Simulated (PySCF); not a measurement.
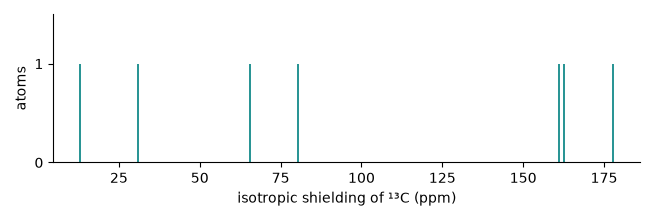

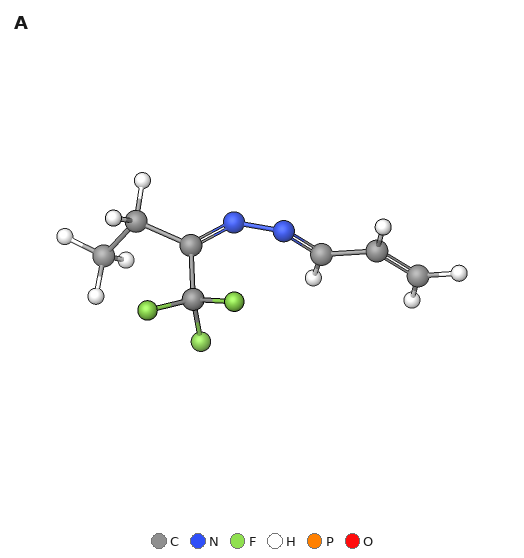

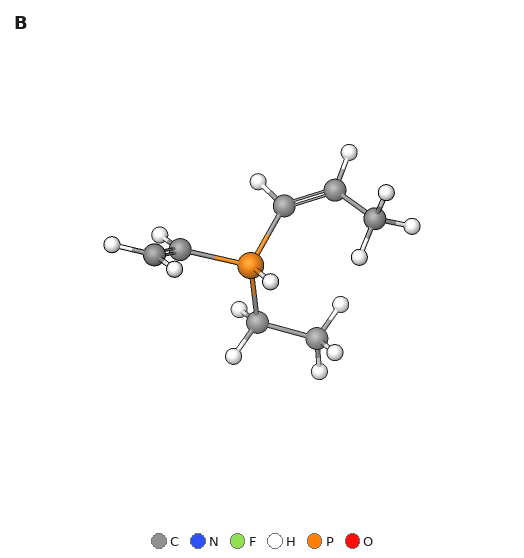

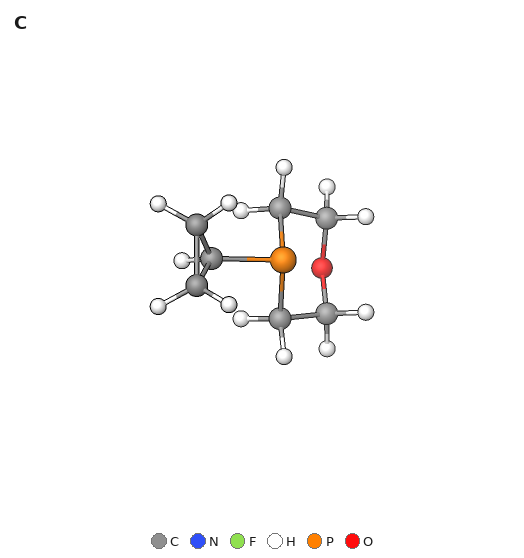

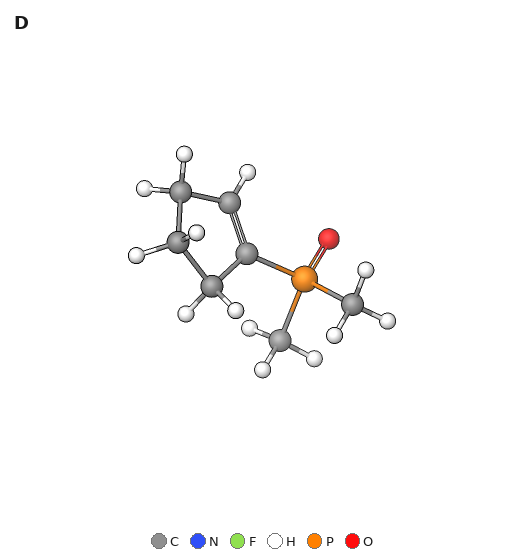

The sticks are computed shieldings of one of the molecules, for one fixed geometry (GFN2-xTB) with near-equal lines merged to their mean. Low shielding means a high chemical shift. Method: GIAO PBE0/pcSseg-1 NMR shielding, non-relativistic, gas phase (PySCF 2.14.0).

Match the spectrum to a structure.

Answer. B, `C=C[P@H+](/C=C\C)CC`. Its 7 C atoms give lines at 12.9, 31.0, 65.5, 80.3, 161.1, 162.5, 177.9 ppm.

The geometry is semi-empirical. Around P such bond lengths and angles can be off by a tenth of an ångström or more and by several degrees, and values that hang on the shape move with them.

Time and hardware: 4 timed runs behind this (PBE0/pcSseg-1 NMR shielding; inputs of 21 to 22 atoms) took 2.1 to 2.8 min of wall time each, on one thread (processor not recorded).
